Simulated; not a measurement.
# Tl2TcCl6 (started from the K2PtCl6 type) (Fm-3m): how robust is the cRPA U?

Wanted: the sensitivity and cost of U and J for Tl2TcCl6 (started from the K2PtCl6 type) (Fm-3m).

Method: constrained RPA on PBE, plane waves, PAW.

The structure was built from a prototype and need not be the compound's stable phase.

**1. Starting point**

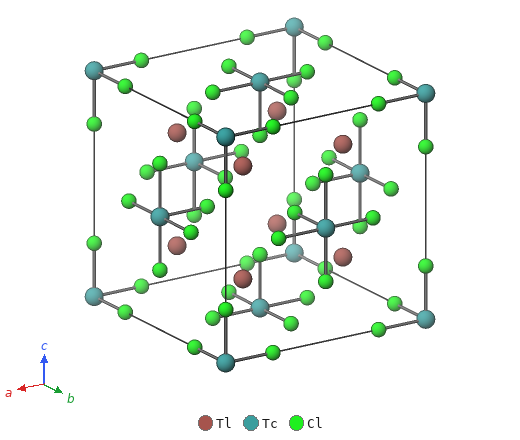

Start, viewed from a free direction; thallium brown, technetium teal, chlorine green. This picture shows the conventional cell, with its axes. Some periodic images of atoms are drawn too.

As a file:

```cif
data_structure
_symmetry_space_group_name_H-M 'Fm-3m'
_symmetry_Int_Tables_number 225
_cell_length_a 9.9610
_cell_length_b 9.9610
_cell_length_c 9.9610
_cell_angle_alpha 90.000
_cell_angle_beta 90.000
_cell_angle_gamma 90.000
_cell_volume 988.35
loop_
_atom_site_label
_atom_site_type_symbol
_atom_site_symmetry_multiplicity
_atom_site_Wyckoff_symbol
_atom_site_fract_x
_atom_site_fract_y
_atom_site_fract_z
_atom_site_occupancy
Tl1 Tl 8 c 0.75000 0.25000 0.75000 1
Tc1 Tc 4 a 0.00000 0.00000 0.00000 1
Cl1 Cl 24 e 0.73598 0.50000 0.00000 1
```

The structure was relaxed with PBE. The structure type comes from a generator and need not be one that this composition takes. The structure was generated from a model, not taken from a measurement. The runs that relaxed it are not among those shown. The program's search for lower electronic states was switched off, so nothing shows that the state found is the lowest. Spin-orbit coupling is left out unless a step names it. The default PAW set here is soft_2. Its files were made with PBE.

**2. Base: Tc t2g, bands v2 to c1, 2×2×2 mesh, medium accuracy**

Constrained RPA screens the interaction with every transition except those inside the target bands, which a later many-body model would treat itself.

File input.yaml:

```yaml
crystal:
  lattice:
    - [4.98051154, 0.0, 4.98051154]
    - [4.98051154, 4.98051154, 0.0]
    - [0.0, 4.98051154, 4.98051154]
  atoms:
    - { symbol: Tl, position: [0.25, 0.25, 0.25] }
    - { symbol: Tl, position: [0.75, 0.75, 0.75] }
    - { symbol: Tc, position: [0.0, 0.0, 0.0] }
    - { symbol: Cl, position: [0.23597995, 0.23597995, 0.76402005] }
    - { symbol: Cl, position: [0.76402005, 0.76402005, 0.23597995] }
    - { symbol: Cl, position: [0.23597995, 0.76402005, 0.23597995] }
    - { symbol: Cl, position: [0.76402005, 0.23597995, 0.76402005] }
    - { symbol: Cl, position: [0.76402005, 0.23597995, 0.23597995] }
    - { symbol: Cl, position: [0.23597995, 0.76402005, 0.76402005] }
kpoints:
  mp_grid: { grid: [4, 4, 4] }
hamiltonian:
  xc: pbe
scf:
  occupations: { method: gaussian, width: 0.08 }
  n_extra_bands: 19
  max_iter: 150
  lower_state_search: "off"
output:
  crpa:
    kmesh: [2, 2, 2]
    target_bands: [v2, c1]
    projections: [{ species: Tc, l: d, shell: 4, orbitals: [dxz, dyz, dxy] }]
  local_orbitals:
    kmesh: [4, 4, 4]
    orbitals: [{ species: Tc, l: d, shell: 4, orbitals: [dxz, dyz, dxy] }]
    window: { bands: [v2, c1] }
    seedname: lo
```

Started as:

```bash
$ dft run input.yaml --threads 4 --pin off --max-ram 14745MiB --backend cpu --events-out ev --progress --plain --runs-dir out
```

Numbers of over 12 decimals in the logs are rounded to 6 here.

Output:

```text
scf.n_extra_bands = 19 over 42 filled bands (N_el = 83.0): the run solves 61 bands
Engine: dft, aarch64-unknown-linux-gnu
Pseudopotentials: kind: paw
Pseudopotential: Tl, paw, valence charge 13, recommended cutoff 420 eV (normal), Tl.paw
Pseudopotential: Tc, paw, valence charge 15, recommended cutoff 500 eV (normal), Tc.paw
Pseudopotential: Cl, paw, valence charge 7, recommended cutoff 420 eV (normal), Cl.paw
Functional definition: PBE
  parameter kappa = 0.804
  parameter beta = 0.066725
  exchange = pbe_x(kappa = kappa, mu = beta*pi^2/3)
  correlation = pbe_c(beta = beta)
Crystal: 9 atoms, lattice volume = 247.088 Å³
Basis set: ecut = 500 eV, 6231 PW (Γ)
Bands: 61, of which v1, the nominal top of the filled ones, is band 42 counted from 1 (41 counted from 0)
Symmetry: 48 space group operations
Space group: Fm-3m (ITA 225), of the structure as read, at distance tolerance 6.3e-5 Å
k-points: 8 of 64
Non-local potential: Tl, projectors of the file, l = 0: 2, l = 1: 2, l = 2: 2, l = 3: 1
Non-local potential: Tc, projectors of the file, l = 0: 3, l = 1: 3, l = 2: 2, l = 3: 2
Non-local potential: Cl, projectors of the file, l = 0: 2, l = 1: 2, l = 2: 2
PAW form: soft (Blöchl's): semilocal exchange-correlation on the pseudo side does not see the compensation charge
PAW one-centre angular grid: Tl, 590 points (default); XC on 64 Gauss nodes
PAW one-centre angular grid: Tc, 590 points (default); XC on 64 Gauss nodes
PAW one-centre angular grid: Cl, 110 points (default); XC on 64 Gauss nodes
Initial density: superposition of atomic densities (chi_scale 0.1, normalization cell, long waves kept (reshape's long-wave potential 0.06 eV rms))
Initial wavefunctions: pseudopotential atomic-orbital guess
Functional: x = pbe(κ = 0.804, μ = 0.219515), c = pbe(β = 0.066725)
SCF iter   1: F=—  HF=-34776.341015 eV  |F-HF|=—  |Δ(HF+E_count)|=         —  Δρ=7.56e-2  dr2=3.37e1  ethr=3.10e-3  ⟨swp⟩=5.2  Hψ=1843  notcnv=0  defer=68
preconditioner: auto → LDOS  [metal: Δε(μ)=0.044 eV  Ē_g=13.535 eV  σ=0.080 eV  W_gap=0.29  n_scr=58 (ndim 8)  ℏωp=20.5 eV  f_vac=0.013  D(μ)=14.69/eV (n_scr^D=168)  β→1.0]
SCF iter   2: F=—  HF=-34772.687681 eV  |F-HF|=—  |Δ(HF+E_count)|=    3.65e0  Δρ=5.95e-2  dr2=1.16e1  ethr=3.10e-3  ⟨swp⟩=3.0  Hψ=1005  notcnv=0  defer=79
SCF iter   3: F=—  HF=-34772.006250 eV  |F-HF|=—  |Δ(HF+E_count)|=   6.81e-1  Δρ=4.07e-2  dr2=9.24e0  ethr=3.10e-3  ⟨swp⟩=3.0  Hψ=944  notcnv=0  defer=80
SCF iter   4: F=—  HF=-34771.169673 eV  |F-HF|=—  |Δ(HF+E_count)|=   8.37e-1  Δρ=2.61e-2  dr2=3.09e0  ethr=3.10e-3  ⟨swp⟩=3.0  Hψ=782  notcnv=0  defer=80
SCF iter   5: F=—  HF=-34770.933622 eV  |F-HF|=—  |Δ(HF+E_count)|=   2.36e-1  Δρ=1.28e-2  dr2=9.67e-1  ethr=3.10e-3  ⟨swp⟩=2.0  Hψ=591  notcnv=0  defer=79
SCF iter   6: F=—  HF=-34770.814219 eV  |F-HF|=—  |Δ(HF+E_count)|=   1.19e-1  Δρ=4.89e-3  dr2=7.98e-2  ethr=1.16e-3  ⟨swp⟩=2.8  Hψ=671  notcnv=0  defer=79
SCF iter   7: F=—  HF=-34770.789252 eV  |F-HF|=—  |Δ(HF+E_count)|=   2.50e-2  Δρ=8.88e-4  dr2=3.98e-3  ethr=9.62e-5  ⟨swp⟩=2.4  Hψ=815  notcnv=0  defer=79
SCF iter   8: F=—  HF=-34770.788896 eV  |F-HF|=—  |Δ(HF+E_count)|=   3.56e-4  Δρ=1.75e-4  dr2=1.04e-4  ethr=4.79e-6  ⟨swp⟩=2.2  Hψ=634  notcnv=0  defer=79
SCF iter   9: F=—  HF=-34770.788932 eV  |F-HF|=—  |Δ(HF+E_count)|=   3.64e-5  Δρ=3.17e-5  dr2=3.45e-6  ethr=1.25e-7  ⟨swp⟩=2.2  Hψ=654  notcnv=0  defer=79
SCF iter  10: F=—  HF=-34770.788933 eV  |F-HF|=—  |Δ(HF+E_count)|=   8.11e-7  Δρ=6.97e-6  dr2=1.24e-7  ethr=4.16e-9  ⟨swp⟩=2.4  Hψ=648  notcnv=0  defer=79
SCF iter  11: F=-34770.788933 eV  HF=-34770.788933 eV  |F-HF|=3.07e-9  |Δ(HF+E_count)|=   4.65e-8  Δρ=1.65e-6  dr2=6.37e-9  ethr=1.20e-10  ⟨swp⟩=12.6  Hψ=2360  notcnv=0
SCF 1 converged in 11 iterations: F = -34770.788933 eV  dr2 = 6.37e-9
[...]
NSCF: frozen V_eff on 11 k-points
NSCF: frozen V_eff on 3 k-points
[...]
cRPA screening: q 1/8
cRPA screening: q 2/8
cRPA screening: q 6/8 (q-point 4)
SCF converged after 11 iterations
Free energy (F): -34770.788933 eV
Harris-Foulkes:  -34770.788933 eV  (|F-HF|=3.07e-9)
Internal energy: -34770.736094 eV  (E = F + TS)
E sigma→0 (E₀):  -34770.762513 eV
Entropy (-TS):   -0.052839 eV (-5.871 meV/atom)
Fermi energy:    4.762386 eV
--- Per-component energies (eV) ---
  E_band       = -500.298493
  E_kinetic    = 2245.715457
  E_local      = -6317.223603  (includes V_loc(G=0)·N_el)
  E_nonlocal   = 1093.721528
  E_hartree    = 2210.630391
  E_xc         = -1339.646417
  E_vxc        = -1304.824619  (∫ρ·V_xc dr)
  E_paw        = -27557.226837  (= ΣΔE_a)
  E_vpaw       = -638.952407  (= ΣTr[D̂ρ^β])
  E_aug_tail   = 0.000223  (compensation charges beyond the density's cutoff)
  E_ewald      = -5106.706836
  E_smearing   = -0.052839  (= −TS)
  E_closure    = 0.000000  (closes the sum)
  Σ components = -34770.788933   (vs F -34770.788933, Δ=0.00e0)
--- Band table (eV; the first three rows and the last of 8) ---
  k-point 0: bands = [... 38 lower, 3.1478, 3.1478, 4.3768, 4.3768, 4.3768, 7.6926, 7.6926, 9.7752, ... 15 higher]
  k-point 1: bands = [... 38 lower, 2.9831, 3.0440, 4.5405, 4.5405, 4.5907, 7.5489, 7.5489, 8.8391, ... 15 higher]
  k-point 2: bands = [... 38 lower, 2.8099, 2.8983, 4.6780, 4.6780, 4.8459, 7.4268, 7.4268, 8.0151, ... 15 higher]
  k-point 7: bands = [... 38 lower, 2.8725, 2.8725, 4.8649, 4.8649, 4.9529, 7.0425, 7.4956, 7.9837, ... 15 higher]
--- cRPA (band scheme, projected local orbitals): target bands 41..43 (1-based), 3 Wannier function(s), 2×2×2 mesh, 86 bands' worth read of 91 solved, ecut_chi 136.0 eV, v(q+G=0) probe_charge, pair densities all_electron ---
  χ-basis size per q: N_G = 886..894
  window electrons = 3.0000, filled by tetrahedron_uncorrected; constrained ε̄⁻¹(q = 0, 0) head = 0.227551; min gauge Gram eig = 0.6257
  Kanamori averages over each shell's own Wannier functions (sites counted from 0, functions from 1):
    Site 2, 4D, 3 of 5 d orbitals (Wannier functions 1, 2, 3; wannier90's mr 2, 3, 5):
      screened: U = 2.7310 eV, U' = 2.1711 eV, J = 0.2418 eV
      screened, to within: U = 7.0e-3 eV, U' = 7.0e-3 eV, J = 5.6e-4 eV
      bare: V = 10.7463 eV, V' = 9.9155 eV, J = 0.3533 eV
  Hermiticity witness max|P − P†| over intra, direct and exchange elements: 1.24e-14 eV (screened), 1.52e-26 eV (bare)
  Reality witness max|Im| over intra, direct and exchange elements: 8.34e-17 eV (screened), 3.85e-16 eV (bare)
```

Elapsed: 38 s, on 4 threads of Arm Neoverse V1, shared host; peak memory 1.3 GiB.

Reading the cycles: dr2 is the Hartree energy of the density residual (eV), the measure of convergence; HF is the Harris–Foulkes estimate of the energy, which meets the free energy F at convergence.

This step gave:

```yaml
u: 2.731 eV
u_prime_inter_orbital: 2.171 eV
j: 0.2418 eV
bare_v: 10.75 eV
bare_j: 0.3533 eV
stated_bound_on_u: 0.006932 eV
u_over_bare_v: 0.2541
electrons_in_the_window: 3.000
head_of_the_constrained_inverse_dielectric_matrix: 0.2276
least_eigenvalue_of_the_projection_s_overlap: 0.6257
target_functions: 3
bands_in_the_sums: 86
r_m_s_miss_of_the_model_bands: 9.31e-4 eV
width_of_the_target_bands: 0.5802 eV
weight_of_the_projected_orbitals_in_the_window: 0.6889
```

On the Tc t2g shell, screening brings the on-site interaction from 10.7 eV down to U = 2.73 eV.

**3. Changed: 4×4×4 mesh**

Changes to input.yaml since step 2:

```diff
@@ -26,9 +26,4 @@
   crpa:
-    kmesh: [2, 2, 2]
+    kmesh: [4, 4, 4]
     target_bands: [v2, c1]
     projections: [{ species: Tc, l: d, shell: 4, orbitals: [dxz, dyz, dxy] }]
-  local_orbitals:
-    kmesh: [4, 4, 4]
-    orbitals: [{ species: Tc, l: d, shell: 4, orbitals: [dxz, dyz, dxy] }]
-    window: { bands: [v2, c1] }
-    seedname: lo
```

Output:

```text
[...]
Crystal: 9 atoms, lattice volume = 247.088 Å³
Basis set: ecut = 500 eV, 6231 PW (Γ)
Bands: 61, of which v1, the nominal top of the filled ones, is band 42 counted from 1 (41 counted from 0)
Symmetry: 48 space group operations
[...]
k-points: 8 of 64
[...]
SCF iter   1: F=—  HF=-34776.341015 eV  |F-HF|=—  |Δ(HF+E_count)|=         —  Δρ=7.56e-2  dr2=3.37e1  ethr=3.10e-3  ⟨swp⟩=5.2  Hψ=1843  notcnv=0  defer=68
[...]
SCF iter  11: F=-34770.788933 eV  HF=-34770.788933 eV  |F-HF|=3.07e-9  |Δ(HF+E_count)|=   4.65e-8  Δρ=1.65e-6  dr2=6.37e-9  ethr=1.20e-10  ⟨swp⟩=12.6  Hψ=2360  notcnv=0
SCF 1 converged in 11 iterations: F = -34770.788933 eV  dr2 = 6.37e-9
[...]
NSCF: frozen V_eff on 8 k-points
[...]
cRPA screening: q 1/64
cRPA screening: q 2/64
cRPA screening: q 10/64 (q-point 3)
cRPA screening: q 14/64 (q-point 6)
cRPA screening: q 20/64 (q-point 7)
cRPA screening: q 44/64 (q-point 8)
cRPA screening: q 56/64 (q-point 11)
cRPA screening: q 59/64 (q-point 28)
SCF converged after 11 iterations
Free energy (F): -34770.788933 eV
[...]
Internal energy: -34770.736094 eV  (E = F + TS)
E sigma→0 (E₀):  -34770.762513 eV
Entropy (-TS):   -0.052839 eV (-5.871 meV/atom)
Fermi energy:    4.762386 eV
[...]
--- Band table (eV; the first three rows and the last of 8) ---
  k-point 0: bands = [... 38 lower, 3.1478, 3.1478, 4.3768, 4.3768, 4.3768, 7.6926, 7.6926, 9.7752, ... 15 higher]
  k-point 1: bands = [... 38 lower, 2.9831, 3.0440, 4.5405, 4.5405, 4.5907, 7.5489, 7.5489, 8.8391, ... 15 higher]
  k-point 2: bands = [... 38 lower, 2.8099, 2.8983, 4.6780, 4.6780, 4.8459, 7.4268, 7.4268, 8.0151, ... 15 higher]
  k-point 7: bands = [... 38 lower, 2.8725, 2.8725, 4.8649, 4.8649, 4.9529, 7.0425, 7.4956, 7.9837, ... 15 higher]
[...]
bands read: the sum over 86 bands ends inside a degenerate multiplet in 6 slots, whose members it reads at an even weight; the widest, k=27: bands 86 to 87 (counted from 1) at 1/2 each
  χ-basis size per q: N_G = 881..896
[...]
Site 2, 4D, 3 of 5 d orbitals (Wannier functions 1, 2, 3; wannier90's mr 2, 3, 5):
      screened: U = 2.7206 eV, U' = 2.1669 eV, J = 0.2394 eV
      screened, to within: U = 7.2e-3 eV, U' = 7.2e-3 eV, J = 5.7e-4 eV
      bare: V = 10.5761 eV, V' = 9.7508 eV, J = 0.3506 eV
[...]
```

It took 5.2 min on 4 threads; peak memory 1.9 GiB.

Numbers from this step:

- U: 2.721 eV
- U prime (inter-orbital): 2.167 eV
- J: 0.2394 eV
- bare V: 10.58 eV
- bare J: 0.3506 eV
- stated bound on U: 0.007147 eV
- U over bare V: 0.2572
- electrons in the window: 3.000
- head of the constrained inverse dielectric matrix: 0.2535
- least eigenvalue of the projection's overlap: 0.6257
- target functions: 3
- bands in the sums: 86
- width of the target bands: 0.5802 eV
- weight of the projected orbitals in the window: 0.6889

On the Tc t2g shell, screening brings the on-site interaction from 10.6 eV down to U = 2.72 eV.

**4. Changed: accuracy high**

Changes to input.yaml since step 3:

```diff
@@ -26,4 +26,5 @@
   crpa:
-    kmesh: [4, 4, 4]
+    kmesh: [2, 2, 2]
     target_bands: [v2, c1]
     projections: [{ species: Tc, l: d, shell: 4, orbitals: [dxz, dyz, dxy] }]
+    accuracy: high
```

Output:

```text
[...]
Crystal: 9 atoms, lattice volume = 247.088 Å³
Basis set: ecut = 500 eV, 6231 PW (Γ)
Bands: 61, of which v1, the nominal top of the filled ones, is band 42 counted from 1 (41 counted from 0)
Symmetry: 48 space group operations
[...]
k-points: 8 of 64
[...]
k-point 7: bands = [... 38 lower, 2.8725, 2.8725, 4.8649, 4.8649, 4.9529, 7.0425, 7.4956, 7.9837, ... 15 higher]
[...]
χ-basis size per q: N_G = 886..894
[...]
Site 2, 4D, 3 of 5 d orbitals (Wannier functions 1, 2, 3; wannier90's mr 2, 3, 5):
      screened: U = 2.7318 eV, U' = 2.1716 eV, J = 0.2419 eV
      screened, to within: U = 3.3e-4 eV, U' = 3.3e-4 eV, J = 3.5e-5 eV
      bare: V = 10.7463 eV, V' = 9.9155 eV, J = 0.3533 eV
[...]
[key lines of the parts left out:]
SCF converged after 11 iterations
Free energy (F): -34770.788933 eV
Fermi energy:    4.762386 eV
```

Wall time 59 s (4 threads); peak memory 1.5 GiB.

This step gave:

- U: 2.732 eV
- U prime (inter-orbital): 2.172 eV
- J: 0.2419 eV
- bare V: 10.75 eV
- bare J: 0.3533 eV
- stated bound on U: 3.27e-4 eV
- U over bare V: 0.2542
- electrons in the window: 3.000
- head of the constrained inverse dielectric matrix: 0.2276
- least eigenvalue of the projection's overlap: 0.6257
- target functions: 3
- bands in the sums: 86
- width of the target bands: 0.5802 eV
- weight of the projected orbitals in the window: 0.6889

On the Tc t2g shell, screening brings the on-site interaction from 10.7 eV down to U = 2.73 eV.

**5. Changed: sums over states**

Changes to input.yaml since step 4:

```diff
@@ -29,2 +29,4 @@
     projections: [{ species: Tc, l: d, shell: 4, orbitals: [dxz, dyz, dxy] }]
-    accuracy: high
+    accuracy: sum_over_states
+    n_empty_bands: 168
+    ecut_chi: 70
```

Output:

```text
[...]
Crystal: 9 atoms, lattice volume = 247.088 Å³
Basis set: ecut = 500 eV, 6231 PW (Γ)
Bands: 61, of which v1, the nominal top of the filled ones, is band 42 counted from 1 (41 counted from 0)
Symmetry: 48 space group operations
[...]
k-points: 8 of 64
[...]
χ-basis size per q: N_G = 331..342
[...]
U and J over all bands: no bound (output.crpa.accuracy: sum_over_states); those below are of the sums over the bands read on the sphere of ecut_chi, with what the atoms add
[...]
Site 2, 4D, 3 of 5 d orbitals (Wannier functions 1, 2, 3; wannier90's mr 2, 3, 5):
      screened: U = 2.7891 eV, U' = 2.1691 eV, J = 0.2683 eV
      bare: V = 10.7463 eV, V' = 9.9155 eV, J = 0.3533 eV
[...]
[key lines of the parts left out:]
SCF converged after 11 iterations
Free energy (F): -34770.788933 eV
Fermi energy:    4.762386 eV
```

It took 14 s on 4 threads; peak memory 1.3 GiB; 53 s of CPU time.

This variant gives U = 2.79 eV against 2.73 eV. It is a finite sum over empty states with no bound on its error and stays out of the table below.

**6. Changed: a keyword of another program**

Changes to input.yaml since step 5:

```diff
@@ -29,4 +29,2 @@
     projections: [{ species: Tc, l: d, shell: 4, orbitals: [dxz, dyz, dxy] }]
-    accuracy: sum_over_states
-    n_empty_bands: 168
-    ecut_chi: 70
+    LDISENTANGLED: 1
```

Output:

```text
Error: YAML parse error: error: line 30 column 5: unknown field `LDISENTANGLED`, expected one of accuracy, bounded_pairs, pair_densities, n_empty_bands, n_guard_bands, ecut_chi, kmesh, target_bands, projections
  --> <input>:30:5
   |
28 |     target_bands: [v2, c1]
29 |     projections: [{ species: Tc, l: d, shell: 4, orbitals: [dxz, dyz,…
30 |     LDISENTANGLED: 1
   |     ^ unknown field `LDISENTANGLED`, expected one of accuracy, bounded_pairs, pair_densities, n_empty_bands, n_guard_bands, ecut_chi, kmesh, target_bands, projections
```

The job ended after 0.02 s (4 threads; peak memory 0.023 GiB).

The input was rejected at the start.

The program's message: “Error: YAML parse error: error: line 30 column 5: unknown field `LDISENTANGLED`, expected one of accuracy, bounded_pairs, pair_densities, n_empty_bands, n_guard_bands, ecut_chi, kmesh, target_bands, p …”

The fault put into this input: a keyword of another program.

(Part 1 of 2 ends here.)

[Paths, hosts, dates, memory and timing lines, banners, echoed tables and standing remarks are left out of the program output.]

[Logs are printed without paths, hosts, clocks, repeated set-up lines and the standing remarks that a program may print on its own settings, such as how far it seeks lower states.]

[Runs of the session that timed out or met a known fault of the program may be left out.]

[Hosts, paths, dates, database ids (printed as entryN), source tags and the programs' standing remarks are cut or masked in the printed files.]
